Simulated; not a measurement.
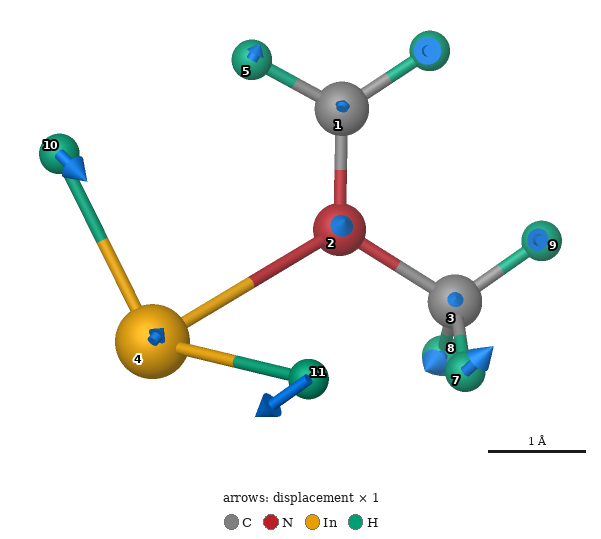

A relaxation of C2H7InN (multiplicity 2). The starting structure is drawn; blue arrows show the displacements, at their true length. The two geometries are superimposed by the best rigid fit.

The picture is a ball-and-stick view, seen from a free direction.

The start comes from GFN2-xTB.

All numbers below come from UKS PBE0-D4/def2-TZVP. Settings: force threshold 0.005 eV/Å; at most 150 steps.

Q: Which element moves most?

A: Hydrogen: up to 0.75 Å, against 0.29 Å for nitrogen.

Q: What did the optimiser do to the structure, and how much energy did it gain?

A: The atom that moves furthest after the best rigid fit is an H atom (0.75 Å). By element the largest moves are H 0.75 Å, N 0.29 Å, In 0.21 Å, C 0.14 Å. Near-neighbour distances that change, for instance: H–In 2.169 → 1.760 Å, In–N 2.609 → 2.378 Å, C–N 1.429 → 1.445 Å, C–N 1.252 → 1.262 Å. Bond angles that change, for instance: N–In–H 81.4° → 95.1°, C–N–In 114.3° → 121.6°, N–In–H 87.9° → 93.0°. The energy falls by 0.966 eV in 16 accepted moves (18 points after the start). Largest force component: 1.5 eV/Å at the start, 0.0035 eV/Å at the end. The line search rejected the trial steps at points 8, 13 of the run, counted from 0.

Timing: a run of the PBE0-D4/def2-TZVP relaxation behind this (11 atoms in its input) took 31 s of wall time on 4 threads of AMD EPYC 9R45. The command was `dft run in.yaml --threads 4 --pin off --events-out ev --progress --plain --max-ram 10444MiB`. The host was shared with other jobs. The program was a development build.
